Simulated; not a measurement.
**Run report: C5H8, frequency calculation**

The run: frequency calculation of C5H8 (Ethenylcyclopropane), SMILES C=CC1CC1. Method and program: B3LYP/6-31G*, RKS.

The geometry was optimised with B3LYP/6-31G*. Figures and captions count atoms from 1; the log counts them from 0 in places.

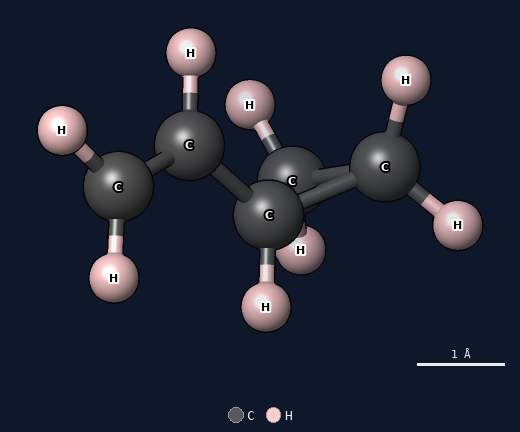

The input geometry (ball-and-stick view, seen at a tilt). Bond lengths as drawn: C–C 1.34 to 1.52 Å and C–H 1.09 Å.

### Results in brief

```csv
quantity,value
outcome,converged
total energy,−195.291776 hartree
basis functions,91
largest force,0.001 eV/Å
zero-point energy,0.114964 hartree
dipole moment,0.54 D
"wavenumbers, lowest and highest",123 and 3239 cm⁻¹
hardware,"1 thread of Arm Neoverse V1, 24 GiB of memory available, shared host"
wall time,4.4 min
peak memory,0.18 GiB
```

### The input
```yaml
crystal:
  periodic: [false, false, false]
  atoms:
    - {symbol: C, position_ang: [-1.983369, -1.133915, -0.028421]}
    - {symbol: C, position_ang: [-1.100689, -0.132038, -0.001241]}
    - {symbol: C, position_ang: [0.369227, -0.288236, -0.008903]}
    - {symbol: C, position_ang: [1.238349, 0.728009, -0.732537]}
    - {symbol: C, position_ang: [1.241655, 0.685173, 0.767671]}
    - {symbol: H, position_ang: [-3.053974, -0.951278, -0.020864]}
    - {symbol: H, position_ang: [-1.666895, -2.174398, -0.059199]}
    - {symbol: H, position_ang: [-1.465008, 0.896913, 0.029353]}
    - {symbol: H, position_ang: [0.717254, -1.318955, -0.039119]}
    - {symbol: H, position_ang: [0.737382, 1.559097, -1.222420]}
    - {symbol: H, position_ang: [2.108743, 0.357664, -1.267170]}
    - {symbol: H, position_ang: [0.742954, 1.486901, 1.306368]}
    - {symbol: H, position_ang: [2.114361, 0.285065, 1.276463]}
basis:
  gaussian: {orbitals: "6-31G*"}
phonons: {temperatures: {t_min: 298.15, t_max: 298.15, t_step: 1}}
hamiltonian: {xc: {name: B3LYP}}
```

Launched with:
```bash
dft run job.yaml --threads 1 --pin off --max-ram 3480MiB --events-out events.jsonl --progress --plain --runs-dir runs
```

### Log
```
Functional definition: B3LYP
  name "B3LYP"
  parameter a0 = 0.2
  parameter ax = 0.72
  parameter ac = 0.81
  exchange = (1 - a0 - ax)*slater_x + ax*b88_x + a0*exact_x
  correlation = (1 - ac)*vwn_rpa_c + ac*lyp_c
1097 factors; integrals over basis functions are off by at most 4.4e-4 eV
mean field evaluation 1: about -5307.0970 eV, gradient 5.3e1 eV
mean field evaluation 2: about -5305.7073 eV, gradient 5.8e1 eV
mean field evaluation 4: about -5314.1128 eV, gradient 3.5e0 eV
mean field evaluation 8: about -5314.1597 eV, gradient 2.3e-2 eV
mean field -5314.15975129 eV, -195.2917687930 hartree, gradient 6.0e-5 eV, S^2 0.000000; 0 other end points of the search recorded, 0 dependent functions left out
the calculation of the forces begins
reference -5314.15994946 eV, -195.2917760755 hartree; 19, 19 occupied and 72, 72 virtual orbitals, 1097 factors
these checks for a lower state are left out or cut short: stability, starts, cluster_reference, orbital_swaps, neighbouring_geometries, increment
1097 factors; integrals over basis functions are off by at most 4.4e-4 eV
mean field evaluation 16: about -5314.1595 eV, gradient 1.3e-1 eV
mean field -5314.15952391 eV, -195.2917604369 hartree, gradient 9.9e-7 eV, S^2 0.000000; 0 other end points of the search recorded, 0 dependent functions left out
[... from here on the field's lines of each further geometry are left out, up to the last ...]
the calculation of the forces begins
reference -5314.15991531 eV, -195.2917748205 hartree; 19, 19 occupied and 72, 72 virtual orbitals, 1097 factors
these checks for a lower state are left out or cut short: stability, starts, cluster_reference, orbital_swaps, neighbouring_geometries, increment
1097 factors; integrals over basis functions are off by at most 4.4e-4 eV
mean field evaluation 480: about -5314.1597 eV, gradient 2.5e-5 eV
mean field -5314.15971615 eV, -195.2917675016 hartree, gradient 1.4e-6 eV, S^2 0.000000; 0 other end points of the search recorded, 0 dependent functions left out
the calculation of the forces begins
reference -5314.15991431 eV, -195.2917747838 hartree; 19, 19 occupied and 72, 72 virtual orbitals, 1097 factors
Total energy: -5314.15994946 eV, -195.2917760755 hartree
Atom 0 at    -1.983369    -1.133915    -0.028421 Å, force    -0.000521     0.000025     0.000272 eV/Å
Atom 1 at    -1.100689    -0.132038    -0.001241 Å, force     0.000272    -0.000282    -0.000061 eV/Å
Atom 2 at     0.369227    -0.288236    -0.008903 Å, force    -0.000110     0.000954    -0.000056 eV/Å
Atom 3 at     1.238349     0.728009    -0.732537 Å, force     0.000050    -0.000569     0.000218 eV/Å
Atom 4 at     1.241655     0.685173     0.767671 Å, force     0.000045    -0.000485    -0.000115 eV/Å
Atom 5 at    -3.053974    -0.951278    -0.020864 Å, force     0.000066    -0.000113    -0.000011 eV/Å
Atom 6 at    -1.666895    -2.174398    -0.059199 Å, force     0.000155    -0.000041    -0.000090 eV/Å
Atom 7 at    -1.465008     0.896913     0.029353 Å, force    -0.000035     0.000136    -0.000139 eV/Å
Atom 8 at     0.717254    -1.318955    -0.039119 Å, force     0.000148    -0.000054    -0.000049 eV/Å
Atom 9 at     0.737382     1.559097    -1.222420 Å, force     0.000012     0.000132     0.000086 eV/Å
Atom 10 at     2.108743     0.357664    -1.267170 Å, force    -0.000064     0.000121    -0.000174 eV/Å
Atom 11 at     0.742954     1.486901     1.306368 Å, force     0.000030     0.000109    -0.000073 eV/Å
Atom 12 at     2.114361     0.285065     1.276463 Å, force    -0.000047     0.000067     0.000194 eV/Å
Dipole moment:     0.102611     0.047227     0.001139 e Å
Vibrations: 123.37 269.84 310.40 445.59 678.70 774.10 828.32 832.70 912.51 920.37 969.00 1017.97 1027.77 1068.59 1081.16 1138.77 1212.08 1227.21 1246.92 1332.08 1375.41 1488.54 1495.13 1531.47 1725.95 3130.02 3143.57 3147.60 3158.17 3160.19 3217.95 3232.73 3239.09 cm⁻¹, zero-point energy 3.128325 eV
```

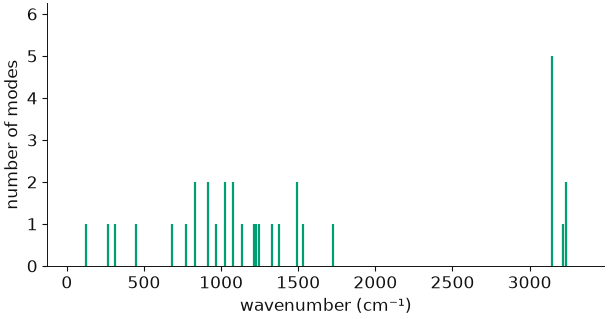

Harmonic vibrational wavenumbers from the force constants; neighbouring modes closer than 14 cm⁻¹ are counted in one stick. 33 modes from 123 to 3239 cm⁻¹, none imaginary.

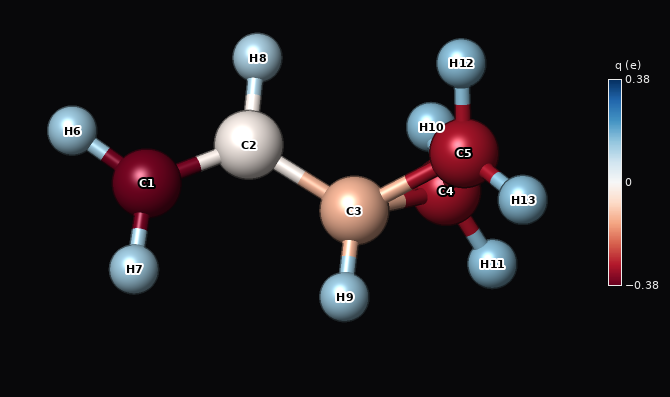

Mulliken charges, as the colour of each atom (ball-and-stick view, seen at a tilt; atoms are numbered from 1 in the order of the input; Mulliken charges depend strongly on the basis). By element: C −0.36 to −0.02 and H +0.12 to +0.15 e.
